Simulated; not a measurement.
## Molecular dynamics, with input and output: LiH$_{8}$ClO$_{4}$ (part 1 of 5)

The run: molecular dynamics of LiH$_{8}$ClO$_{4}$ (disordered cell, 14 atoms in the cell). Method and program: DFT r2SCAN-D3(BJ), scalar-relativistic, plane waves, PAW, no spin polarisation.

It belongs to a series of runs on one base structure; here: dynamics from the start. Figures and captions count atoms from 1; the log counts them from 0 in places.

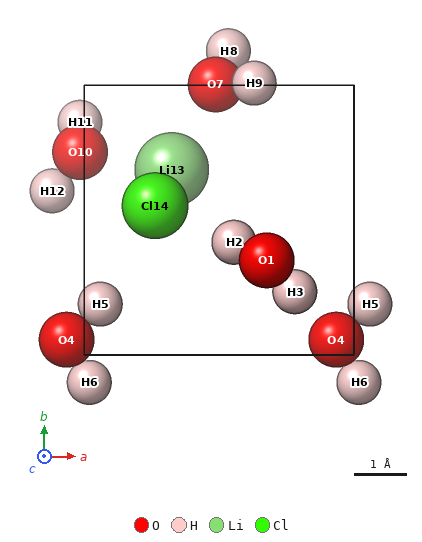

*The starting structure (spheres-only view of the cell of the calculation, along the c axis; atoms are numbered from 1 in the order of the input).*

### The input
```yaml
accuracy: low
crystal:
  lattice:
    - [5.284803, 0.0, 0.0]
    - [0.0, 5.284803, 0.0]
    - [0.0, 0.0, 5.284803]
  atoms:
    - { symbol: O, position: [0.67624457, 0.35081783, 0.82792155] }
    - { symbol: H, position: [0.554524, 0.41810046, 0.70377376] }
    - { symbol: H, position: [0.78047512, 0.23470047, 0.72761866] }
    - { symbol: O, position: [-0.06572916, 1.05683616, 0.49671184] }
    - { symbol: H, position: [0.05886567, 1.18880701, 0.45990151] }
    - { symbol: H, position: [0.01823031, 0.89843344, 0.45214908] }
    - { symbol: O, position: [0.48691065, 0.00319622, 0.15832772] }
    - { symbol: H, position: [0.53421481, 0.12830738, 0.02991809] }
    - { symbol: H, position: [0.62980087, 0.00830041, 0.2739813] }
    - { symbol: O, position: [0.98418361, 0.75254204, 0.98896785] }
    - { symbol: H, position: [0.98369065, 0.86299388, 0.84330129] }
    - { symbol: H, position: [0.88064742, 0.60881442, 0.93545749] }
    - { symbol: Li, position: [0.3241285, 0.68785726, 0.09029125] }
    - { symbol: Cl, position: [0.2623401, 0.55389281, 0.49693081] }
basis:
  ecutwfc: 500.0
kpoints:
  mp_grid: { grid: [1, 1, 1] }
hamiltonian:
  xc: r2scan
  dispersion: d3bj
scf:
  occupations: { method: fermi_dirac, width: 0.02 }
  lower_state_search: "off"
md:
  timestep: 0.5
  n_steps: 180
  ensemble: nvt_langevin
  temperature: 250.0
  initial_velocities: maxwell_boltzmann
  seed: 763810
  friction: 0.02
```

Run on 1 thread of Intel Xeon @ 2.70GHz, 189 GiB of memory available, shared host.

Launch command:
```bash
dft run input.yaml --threads 1 --pin off --max-ram 3072MiB --backend cpu --events-out ev --progress --plain --runs-dir out
```

### What the program printed
```
Warning: md: disabling space-group detection — thermal motion breaks the input geometry's symmetry, so no spatial operation reduces the k-mesh or symmetrises the density; time reversal is kept, so that k and −k are solved as one point where they differ and the mesh holds both, and exact exchange and, on two spinor components, a DFT+U term hold to it where the run has them: on two components no moment then forms, and a state that bears one, which a typed moment (crystal.atoms[].spin; refused beside efield: under a hybrid functional) reaches, can lie lower, under hf by electronvolts; crystal.symmetry.detect: false (a key that needs symmetry detection or time reversal refuses this as the deck is read) with time_reversal: false beside it drops time reversal too
Warning: the engine holds no damping parameters fitted to this dispersion correction and functional, so the run takes those fitted to r2scan beside the three-body term, which d3bj leaves out (hamiltonian.dispersion, under Limitations)
settings of this run that can trade accuracy for cost: accuracy: low. Do not mix this run's numbers with those of runs without the same settings; the input reference describes each key
Engine: dft, x86_64-unknown-linux-gnu
Pseudopotentials: kind: paw
Pseudopotential: O, paw, valence charge 6, recommended cutoff 500 eV (meta_gga), O.paw
Pseudopotential: H, paw, valence charge 1, recommended cutoff 500 eV (meta_gga), H.paw
Pseudopotential: Li, paw, valence charge 3, recommended cutoff 500 eV (meta_gga), Li.paw
Pseudopotential: Cl, paw, valence charge 7, recommended cutoff 500 eV (meta_gga), Cl.paw
Functional definition: r2SCAN
  parameter k0 = 0.174
  parameter k1 = 0.065
  parameter a1 = 4.9479
  exchange = r2scan_x(k0 = k0, k1 = k1, a1 = a1)
  correlation = r2scan_c
Crystal: 14 atoms, lattice volume = 147.600 Å³
Basis set: ecut = 500 eV, 3743 PW (Γ), exchange–correlation on 120×120×120 points (27 copies of the dense FFT grid, shifted against one another)
Bands: 35, of which v1, the nominal top of the filled ones, is band 21 counted from 1 (20 counted from 0)
Symmetry: 1 space group operations
k-points: 1
Non-local potential: O, projectors of the file, l = 0: 2, l = 1: 2, l = 2: 1
Non-local potential: H, projectors of the file, l = 0: 2, l = 1: 1
Non-local potential: Li, projectors of the file, l = 0: 3, l = 1: 2, l = 2: 1
Non-local potential: Cl, projectors of the file, l = 0: 2, l = 1: 2, l = 2: 2
PAW form: soft (Blöchl's): semilocal exchange-correlation on the pseudo side does not see the compensation charge
PAW frozen core: O, regenerated for the run's functional (the file was generated under x = pbe(κ = 0.804, μ = 0.2195149727645171), c = pbe(β = 0.06672455060314922))
PAW frozen core: Cl, regenerated for the run's functional (the file was generated under x = pbe(κ = 0.804, μ = 0.2195149727645171), c = pbe(β = 0.06672455060314922))
PAW one-centre angular grid: O, 302 points (default); XC on 160 Gauss nodes
PAW one-centre angular grid: H, 302 points (default); XC on 160 Gauss nodes
PAW one-centre angular grid: Li, 302 points (default); XC on 327 of its mesh's 2665 points in the sphere
PAW one-centre angular grid: Cl, 302 points (default); XC on 160 Gauss nodes
Initial density: superposition of atomic densities (neutral atoms: chi_scale 0, normalization atom), corrected by the library's trained network
Initial wavefunctions: pseudopotential atomic-orbital guess
Functional: x = r2scan, c = r2scan; τ floored in thin density (d = 2e-4 eV/Å³)
SCF iter   1: F=-3696.256843 eV  HF=-3696.475147 eV  |F-HF|=2.18e-1  |Δ(HF+E_count)|=         —  Δρ=6.21e-3  dr2=5.01e-2  dr2_τ=6.07e-1  ethr=1.77e-3  ⟨swp⟩=6.0  Hψ=179  notcnv=0  defer=4
preconditioner: auto → Resta (q_TF=auto, 2.213 Å⁻¹)  ε∞=2.1  [insulator: Δε(μ)=5.532 eV  Ē_g=18.101 eV  σ=0.020 eV  W_gap=1.00  n_scr=26 (ndim 8)  ℏωp=19.3 eV  f_vac=0.206  D(μ)=0.00/eV (n_scr^D=0)  ε∞_Penn≈2.1]
SCF iter   2: F=-3696.278669 eV  HF=-3696.278570 eV  |F-HF|=9.93e-5  |Δ(HF+E_count)|=   1.97e-1  Δρ=3.61e-3  dr2=8.93e-3  dr2_τ=1.49e-3  ethr=1.19e-4  ⟨swp⟩=3.0  Hψ=75  notcnv=0  defer=10
SCF iter   3: F=-3696.278930 eV  HF=-3696.278202 eV  |F-HF|=7.27e-4  |Δ(HF+E_count)|=   3.68e-4  Δρ=1.24e-3  dr2=1.98e-3  dr2_τ=1.66e-4  ethr=2.13e-5  ⟨swp⟩=2.0  Hψ=43  notcnv=0
automatic band count: iteration 3 solves 25 bands in place of 35: the levels show a gap, and the empty bands left out lie too high to hold charge; the band table lists the bands solved (type scf.n_extra_bands for more)
SCF iter   4: F=-3696.279257 eV  HF=-3696.279186 eV  |F-HF|=7.05e-5  |Δ(HF+E_count)|=   9.84e-4  Δρ=2.14e-4  dr2=5.43e-5  dr2_τ=7.14e-6  ethr=4.71e-6  ⟨swp⟩=2.0  Hψ=47  notcnv=0
SCF iter   5: F=-3696.279275 eV  HF=-3696.279267 eV  |F-HF|=7.98e-6  |Δ(HF+E_count)|=   8.09e-5  Δρ=1.04e-4  dr2=1.16e-5  dr2_τ=1.81e-6  ethr=1.29e-7  ⟨swp⟩=2.0  Hψ=50  notcnv=0
SCF iter   6: F=-3696.279263 eV  HF=-3696.279262 eV  |F-HF|=1.05e-6  |Δ(HF+E_count)|=   5.28e-6  Δρ=3.73e-5  dr2=1.77e-6  dr2_τ=2.81e-7  ethr=2.76e-8  ⟨swp⟩=2.0  Hψ=45  notcnv=0
SCF iter   7: F=-3696.279264 eV  HF=-3696.279263 eV  |F-HF|=2.30e-7  |Δ(HF+E_count)|=   1.49e-6  Δρ=1.11e-5  dr2=1.23e-7  dr2_τ=1.48e-8  ethr=4.21e-9  ⟨swp⟩=2.0  Hψ=45  notcnv=0
SCF iter   8: F=-3696.279264 eV  HF=-3696.279264 eV  |F-HF|=1.43e-8  |Δ(HF+E_count)|=   2.49e-7  Δρ=1.80e-6  dr2=4.91e-9  dr2_τ=6.26e-10  ethr=3.33e-11  ⟨swp⟩=3.0  Hψ=116  notcnv=0
SCF 1 converged in 8 iterations: F = -3696.279264 eV  dr2 = 4.91e-9
  greatest PAW one-centre occupation: 0.999 electrons in one spin orbital (limit 2), on the Li atom at site 12 (counted from 0), in its partial waves of l = 0
md step     0: t =     0.00 fs  T =   232.1 K  F+E_penalty+E_count = -3696.27926373 eV  E_kin = 0.420095 eV  (8 SCF iters)
Initial density: handed on by an earlier stage of this run
Initial wavefunctions: those handed on with the density
iter 1 solved again at ethr=6.70e-6 eV; its pass at ethr=3.10e-3 eV (dr2=2.82e-3 eV) is discarded
SCF iter   1: F=-3696.270510 eV  HF=-3696.271081 eV  |F-HF|=5.71e-4  |Δ(HF+E_count)|=         —  Δρ=2.09e-3  dr2=2.87e-3  dr2_τ=3.08e-3  ethr=6.70e-6  ⟨swp⟩=3.0  Hψ=180  notcnv=0
automatic band count: iteration 1 solves 25 bands in place of 35: the levels show a gap, and the empty bands left out lie too high to hold charge; the band table lists the bands solved (type scf.n_extra_bands for more)
preconditioner: auto → Resta (q_TF=auto, 2.213 Å⁻¹)  ε∞=2.6  [insulator: Δε(μ)=5.481 eV  Ē_g=15.269 eV  σ=0.020 eV  W_gap=1.00  n_scr=26 (ndim 8)  ℏωp=19.3 eV  f_vac=0.218  D(μ)=0.00/eV (n_scr^D=0)  ε∞_Penn≈2.6]
SCF iter   2: F=-3696.271272 eV  HF=-3696.271274 eV  |F-HF|=1.85e-6  |Δ(HF+E_count)|=   1.93e-4  Δρ=9.25e-4  dr2=4.84e-4  dr2_τ=8.32e-5  ethr=6.70e-6  ⟨swp⟩=2.0  Hψ=52  notcnv=0
SCF iter   3: F=-3696.271341 eV  HF=-3696.271335 eV  |F-HF|=5.24e-6  |Δ(HF+E_count)|=   6.15e-5  Δρ=3.13e-4  dr2=7.27e-5  dr2_τ=1.31e-5  ethr=1.15e-6  ⟨swp⟩=3.0  Hψ=60  notcnv=0
SCF iter   4: F=-3696.271352 eV  HF=-3696.271350 eV  |F-HF|=2.48e-6  |Δ(HF+E_count)|=   1.41e-5  Δρ=5.18e-5  dr2=4.79e-6  dr2_τ=2.49e-7  ethr=1.73e-7  ⟨swp⟩=2.0  Hψ=42  notcnv=0
SCF iter   5: F=-3696.271358 eV  HF=-3696.271358 eV  |F-HF|=1.67e-8  |Δ(HF+E_count)|=   8.00e-6  Δρ=2.28e-5  dr2=6.27e-7  dr2_τ=8.41e-8  ethr=1.14e-8  ⟨swp⟩=2.0  Hψ=45  notcnv=0
SCF iter   6: F=-3696.271358 eV  HF=-3696.271358 eV  |F-HF|=3.84e-8  |Δ(HF+E_count)|=   1.20e-7  Δρ=8.09e-6  dr2=6.58e-8  dr2_τ=8.65e-9  ethr=1.49e-9  ⟨swp⟩=2.0  Hψ=45  notcnv=0
SCF iter   7: F=-3696.271358 eV  HF=-3696.271358 eV  |F-HF|=5.12e-9  |Δ(HF+E_count)|=   5.13e-8  Δρ=1.94e-6  dr2=5.62e-9  dr2_τ=9.66e-10  ethr=3.33e-11  ⟨swp⟩=5.0  Hψ=106  notcnv=0
[...]
md step     1: t =     0.50 fs  T =   228.0 K  F+E_penalty+E_count = -3696.27135774 eV  E_kin = 0.412511 eV  (7 SCF iters)
[... from here on the SCF iterations and repeated set-up lines of each step are left out, up to the last step ...]
md step     2: t =     1.00 fs  T =   214.6 K  F+E_penalty+E_count = -3696.24673076 eV  E_kin = 0.388425 eV  (7 SCF iters)
md step     3: t =     1.50 fs  T =   174.3 K  F+E_penalty+E_count = -3696.21703675 eV  E_kin = 0.315343 eV  (7 SCF iters)
md step     4: t =     2.00 fs  T =   160.8 K  F+E_penalty+E_count = -3696.19773442 eV  E_kin = 0.291076 eV  (7 SCF iters)
md step     5: t =     2.50 fs  T =   169.1 K  F+E_penalty+E_count = -3696.19541961 eV  E_kin = 0.306086 eV  (5 SCF iters)
md step     6: t =     3.00 fs  T =   189.1 K  F+E_penalty+E_count = -3696.20710129 eV  E_kin = 0.342260 eV  (5 SCF iters)
md step     7: t =     3.50 fs  T =   210.8 K  F+E_penalty+E_count = -3696.22575768 eV  E_kin = 0.381423 eV  (5 SCF iters)
md step     8: t =     4.00 fs  T =   213.9 K  F+E_penalty+E_count = -3696.23986206 eV  E_kin = 0.387015 eV  (5 SCF iters)
md step     9: t =     4.50 fs  T =   205.4 K  F+E_penalty+E_count = -3696.24106997 eV  E_kin = 0.371676 eV  (5 SCF iters)
md step    10: t =     5.00 fs  T =   204.9 K  F+E_penalty+E_count = -3696.23013971 eV  E_kin = 0.370740 eV  (7 SCF iters)
md step    11: t =     5.50 fs  T =   210.1 K  F+E_penalty+E_count = -3696.21158307 eV  E_kin = 0.380252 eV  (5 SCF iters)
md step    12: t =     6.00 fs  T =   217.7 K  F+E_penalty+E_count = -3696.18905391 eV  E_kin = 0.394024 eV  (5 SCF iters)
md step    13: t =     6.50 fs  T =   214.1 K  F+E_penalty+E_count = -3696.16690064 eV  E_kin = 0.387515 eV  (5 SCF iters)
md step    14: t =     7.00 fs  T =   218.8 K  F+E_penalty+E_count = -3696.15361761 eV  E_kin = 0.395902 eV  (5 SCF iters)
md step    15: t =     7.50 fs  T =   211.7 K  F+E_penalty+E_count = -3696.15388339 eV  E_kin = 0.383190 eV  (6 SCF iters)
md step    16: t =     8.00 fs  T =   222.9 K  F+E_penalty+E_count = -3696.16219199 eV  E_kin = 0.403447 eV  (5 SCF iters)
md step    17: t =     8.50 fs  T =   227.7 K  F+E_penalty+E_count = -3696.16998561 eV  E_kin = 0.412063 eV  (5 SCF iters)
md step    18: t =     9.00 fs  T =   229.2 K  F+E_penalty+E_count = -3696.16998543 eV  E_kin = 0.414725 eV  (5 SCF iters)
md step    19: t =     9.50 fs  T =   223.4 K  F+E_penalty+E_count = -3696.15868618 eV  E_kin = 0.404341 eV  (5 SCF iters)
md step    20: t =    10.00 fs  T =   224.4 K  F+E_penalty+E_count = -3696.13997360 eV  E_kin = 0.406073 eV  (7 SCF iters)
md step    21: t =    10.50 fs  T =   224.6 K  F+E_penalty+E_count = -3696.11658615 eV  E_kin = 0.406390 eV  (5 SCF iters)
md step    22: t =    11.00 fs  T =   197.9 K  F+E_penalty+E_count = -3696.09662339 eV  E_kin = 0.358196 eV  (5 SCF iters)
md step    23: t =    11.50 fs  T =   184.4 K  F+E_penalty+E_count = -3696.08850924 eV  E_kin = 0.333635 eV  (5 SCF iters)
md step    24: t =    12.00 fs  T =   181.4 K  F+E_penalty+E_count = -3696.09101596 eV  E_kin = 0.328279 eV  (5 SCF iters)
md step    25: t =    12.50 fs  T =   190.0 K  F+E_penalty+E_count = -3696.09954983 eV  E_kin = 0.343768 eV  (5 SCF iters)
md step    26: t =    13.00 fs  T =   194.5 K  F+E_penalty+E_count = -3696.10858839 eV  E_kin = 0.352061 eV  (5 SCF iters)
md step    27: t =    13.50 fs  T =   200.1 K  F+E_penalty+E_count = -3696.11358719 eV  E_kin = 0.362023 eV  (5 SCF iters)
md step    28: t =    14.00 fs  T =   192.9 K  F+E_penalty+E_count = -3696.11159052 eV  E_kin = 0.349032 eV  (5 SCF iters)
md step    29: t =    14.50 fs  T =   171.4 K  F+E_penalty+E_count = -3696.10469113 eV  E_kin = 0.310134 eV  (5 SCF iters)
md step    30: t =    15.00 fs  T =   156.6 K  F+E_penalty+E_count = -3696.09720979 eV  E_kin = 0.283312 eV  (7 SCF iters)
md step    31: t =    15.50 fs  T =   155.6 K  F+E_penalty+E_count = -3696.09219355 eV  E_kin = 0.281598 eV  (5 SCF iters)
md step    32: t =    16.00 fs  T =   172.0 K  F+E_penalty+E_count = -3696.09163086 eV  E_kin = 0.311290 eV  (5 SCF iters)
md step    33: t =    16.50 fs  T =   170.9 K  F+E_penalty+E_count = -3696.09243031 eV  E_kin = 0.309204 eV  (5 SCF iters)
md step    34: t =    17.00 fs  T =   170.0 K  F+E_penalty+E_count = -3696.09116564 eV  E_kin = 0.307670 eV  (5 SCF iters)
md step    35: t =    17.50 fs  T =   167.9 K  F+E_penalty+E_count = -3696.08512712 eV  E_kin = 0.303926 eV  (5 SCF iters)
md step    36: t =    18.00 fs  T =   171.1 K  F+E_penalty+E_count = -3696.07583629 eV  E_kin = 0.309720 eV  (5 SCF iters)
md step    37: t =    18.50 fs  T =   170.9 K  F+E_penalty+E_count = -3696.06649723 eV  E_kin = 0.309215 eV  (5 SCF iters)
md step    38: t =    19.00 fs  T =   175.6 K  F+E_penalty+E_count = -3696.05877766 eV  E_kin = 0.317844 eV  (5 SCF iters)
md step    39: t =    19.50 fs  T =   164.6 K  F+E_penalty+E_count = -3696.05473756 eV  E_kin = 0.297893 eV  (5 SCF iters)
md step    40: t =    20.00 fs  T =   167.5 K  F+E_penalty+E_count = -3696.05623816 eV  E_kin = 0.303137 eV  (7 SCF iters)
md step    41: t =    20.50 fs  T =   156.2 K  F+E_penalty+E_count = -3696.05808815 eV  E_kin = 0.282601 eV  (5 SCF iters)
md step    42: t =    21.00 fs  T =   153.5 K  F+E_penalty+E_count = -3696.05403941 eV  E_kin = 0.277756 eV  (5 SCF iters)
md step    43: t =    21.50 fs  T =   163.5 K  F+E_penalty+E_count = -3696.04518714 eV  E_kin = 0.295879 eV  (5 SCF iters)
md step    44: t =    22.00 fs  T =   151.8 K  F+E_penalty+E_count = -3696.03628512 eV  E_kin = 0.274704 eV  (5 SCF iters)
md step    45: t =    22.50 fs  T =   140.7 K  F+E_penalty+E_count = -3696.03138143 eV  E_kin = 0.254674 eV  (5 SCF iters)
md step    46: t =    23.00 fs  T =   137.4 K  F+E_penalty+E_count = -3696.03073003 eV  E_kin = 0.248672 eV  (5 SCF iters)
md step    47: t =    23.50 fs  T =   155.3 K  F+E_penalty+E_count = -3696.03614584 eV  E_kin = 0.281049 eV  (5 SCF iters)
md step    48: t =    24.00 fs  T =   160.5 K  F+E_penalty+E_count = -3696.04752347 eV  E_kin = 0.290534 eV  (5 SCF iters)
md step    49: t =    24.50 fs  T =   170.4 K  F+E_penalty+E_count = -3696.05915249 eV  E_kin = 0.308381 eV  (5 SCF iters)
md step    50: t =    25.00 fs  T =   182.5 K  F+E_penalty+E_count = -3696.06634450 eV  E_kin = 0.330308 eV  (8 SCF iters)
md step    51: t =    25.50 fs  T =   172.8 K  F+E_penalty+E_count = -3696.06435765 eV  E_kin = 0.312716 eV  (5 SCF iters)
md step    52: t =    26.00 fs  T =   175.5 K  F+E_penalty+E_count = -3696.05320428 eV  E_kin = 0.317515 eV  (5 SCF iters)
md step    53: t =    26.50 fs  T =   179.8 K  F+E_penalty+E_count = -3696.03927572 eV  E_kin = 0.325317 eV  (5 SCF iters)
md step    54: t =    27.00 fs  T =   181.8 K  F+E_penalty+E_count = -3696.02912703 eV  E_kin = 0.328986 eV  (5 SCF iters)
md step    55: t =    27.50 fs  T =   172.8 K  F+E_penalty+E_count = -3696.02443104 eV  E_kin = 0.312732 eV  (5 SCF iters)
md step    56: t =    28.00 fs  T =   168.2 K  F+E_penalty+E_count = -3696.02557959 eV  E_kin = 0.304376 eV  (5 SCF iters)
md step    57: t =    28.50 fs  T =   168.6 K  F+E_penalty+E_count = -3696.03383079 eV  E_kin = 0.305031 eV  (5 SCF iters)
md step    58: t =    29.00 fs  T =   189.5 K  F+E_penalty+E_count = -3696.04702932 eV  E_kin = 0.342926 eV  (5 SCF iters)
md step    59: t =    29.50 fs  T =   204.4 K  F+E_penalty+E_count = -3696.05473171 eV  E_kin = 0.369898 eV  (5 SCF iters)
md step    60: t =    30.00 fs  T =   212.7 K  F+E_penalty+E_count = -3696.05291285 eV  E_kin = 0.384903 eV  (8 SCF iters)
md step    61: t =    30.50 fs  T =   202.6 K  F+E_penalty+E_count = -3696.04335755 eV  E_kin = 0.366642 eV  (5 SCF iters)
md step    62: t =    31.00 fs  T =   200.4 K  F+E_penalty+E_count = -3696.03015024 eV  E_kin = 0.362644 eV  (5 SCF iters)
md step    63: t =    31.50 fs  T =   203.5 K  F+E_penalty+E_count = -3696.01835080 eV  E_kin = 0.368331 eV  (5 SCF iters)
md step    64: t =    32.00 fs  T =   214.9 K  F+E_penalty+E_count = -3696.01243810 eV  E_kin = 0.388874 eV  (6 SCF iters)
md step    65: t =    32.50 fs  T =   225.4 K  F+E_penalty+E_count = -3696.01850701 eV  E_kin = 0.407802 eV  (5 SCF iters)
md step    66: t =    33.00 fs  T =   229.4 K  F+E_penalty+E_count = -3696.03502333 eV  E_kin = 0.415191 eV  (5 SCF iters)
md step    67: t =    33.50 fs  T =   243.5 K  F+E_penalty+E_count = -3696.05609781 eV  E_kin = 0.440597 eV  (5 SCF iters)
md step    68: t =    34.00 fs  T =   262.0 K  F+E_penalty+E_count = -3696.07718141 eV  E_kin = 0.474197 eV  (5 SCF iters)
md step    69: t =    34.50 fs  T =   271.9 K  F+E_penalty+E_count = -3696.09038010 eV  E_kin = 0.492107 eV  (5 SCF iters)
md step    70: t =    35.00 fs  T =   250.7 K  F+E_penalty+E_count = -3696.08961779 eV  E_kin = 0.453587 eV  (8 SCF iters)
md step    71: t =    35.50 fs  T =   251.7 K  F+E_penalty+E_count = -3696.07405035 eV  E_kin = 0.455548 eV  (5 SCF iters)
md step    72: t =    36.00 fs  T =   245.5 K  F+E_penalty+E_count = -3696.04521827 eV  E_kin = 0.444182 eV  (5 SCF iters)
md step    73: t =    36.50 fs  T =   241.0 K  F+E_penalty+E_count = -3696.01204442 eV  E_kin = 0.436173 eV  (5
[...]
SCF iter   1: F=-3695.832817 eV  HF=-3695.832553 eV  |F-HF|=2.64e-4  |Δ(HF+E_count)|=         —  Δρ=1.80e-3  dr2=2.00e-3  dr2_τ=1.79e-3  ethr=3.96e-6  ⟨swp⟩=2.0  Hψ=172  notcnv=0
automatic band count: iteration 1 solves 25 bands in place of 35: the levels show a gap, and the empty bands left out lie too high to hold charge; the band table lists the bands solved (type scf.n_extra_bands for more)
preconditioner: auto → Resta (q_TF=auto, 2.213 Å⁻¹)  ε∞=2.6  [insulator: Δε(μ)=5.489 eV  Ē_g=15.152 eV  σ=0.020 eV  W_gap=1.00  n_scr=26 (ndim 8)  ℏωp=19.3 eV  f_vac=0.206  D(μ)=0.00/eV (n_scr^D=0)  ε∞_Penn≈2.6]
SCF iter   2: F=-3695.833422 eV  HF=-3695.833264 eV  |F-HF|=1.58e-4  |Δ(HF+E_count)|=   7.11e-4  Δρ=8.35e-4  dr2=3.45e-4  dr2_τ=7.21e-5  ethr=3.96e-6  ⟨swp⟩=2.0  Hψ=53  notcnv=0
SCF iter   3: F=-3695.833454 eV  HF=-3695.833431 eV  |F-HF|=2.31e-5  |Δ(HF+E_count)|=   1.67e-4  Δρ=3.05e-4  dr2=6.77e-5  dr2_τ=1.13e-5  ethr=8.22e-7  ⟨swp⟩=2.0  Hψ=39  notcnv=0
SCF iter   4: F=-3695.833469 eV  HF=-3695.833466 eV  |F-HF|=2.99e-6  |Δ(HF+E_count)|=   3.50e-5  Δρ=4.32e-5  dr2=3.79e-6  dr2_τ=1.51e-7  ethr=1.61e-7  ⟨swp⟩=2.0  Hψ=47  notcnv=0
SCF iter   5: F=-3695.833446 eV  HF=-3695.833446 eV  |F-HF|=1.70e-7  |Δ(HF+E_count)|=   1.95e-5  Δρ=1.62e-5  dr2=3.79e-7  dr2_τ=4.46e-8  ethr=9.03e-9  ⟨swp⟩=2.0  Hψ=45  notcnv=0
SCF iter   6: F=-3695.833447 eV  HF=-3695.833447 eV  |F-HF|=2.84e-8  |Δ(HF+E_count)|=   2.11e-7  Δρ=6.50e-6  dr2=5.03e-8  dr2_τ=5.71e-9  ethr=9.03e-10  ⟨swp⟩=2.0  Hψ=45  notcnv=0
SCF iter   7: F=-3695.833447 eV  HF=-3695.833447 eV  |F-HF|=2.90e-9  |Δ(HF+E_count)|=   3.96e-8  Δρ=3.00e-6  dr2=1.06e-8  dr2_τ=1.47e-9  ethr=3.33e-11  ⟨swp⟩=5.0  Hψ=106  notcnv=0
SCF 181 converged in 7 iterations: F = -3695.833447 eV  dr2 = 1.06e-8
md step   180: t =    90.00 fs  T =   236.5 K  F+E_penalty+E_count = -3695.83344658 eV  E_kin = 0.427903 eV  (7 SCF iters)
iter 1 solved again at ethr=2.54e-11 eV; its pass at ethr=3.10e-3 eV (dr2=1.07e-8 eV) is discarded
SCF iter   1: F=-3695.833447 eV  HF=-3695.833447 eV  |F-HF|=2.91e-9  |Δ(HF+E_count)|=         —  Δρ=3.00e-6  dr2=1.06e-8  dr2_τ=1.47e-9  ethr=2.54e-11  ⟨swp⟩=3.0  Hψ=190  notcnv=0
preconditioner: auto → Resta (q_TF=auto, 2.213 Å⁻¹)  ε∞=2.2  [insulator: Δε(μ)=5.477 eV  Ē_g=17.898 eV  σ=0.020 eV  W_gap=1.00  n_scr=26 (ndim 8)  ℏωp=19.3 eV  f_vac=0.206  D(μ)=0.00/eV (n_scr^D=0)  ε∞_Penn≈2.2]
SCF iter   2: F=-3695.833447 eV  HF=-3695.833447 eV  |F-HF|=3.96e-9  |Δ(HF+E_count)|=   3.00e-9  Δρ=7.98e-7  dr2=1.50e-9  dr2_τ=2.45e-10  ethr=2.52e-11  ⟨swp⟩=5.0  Hψ=96  notcnv=0
SCF 182 converged in 2 iterations: F = -3695.833447 eV  dr2 = 1.50e-9
```

Time and hardware: the r2SCAN-D3(BJ) dynamics run behind this (14 atoms in its input) took 15 min (wall time) on one thread of Intel Xeon at 2.7 GHz. The machine was shared with other jobs. The program was a development build.
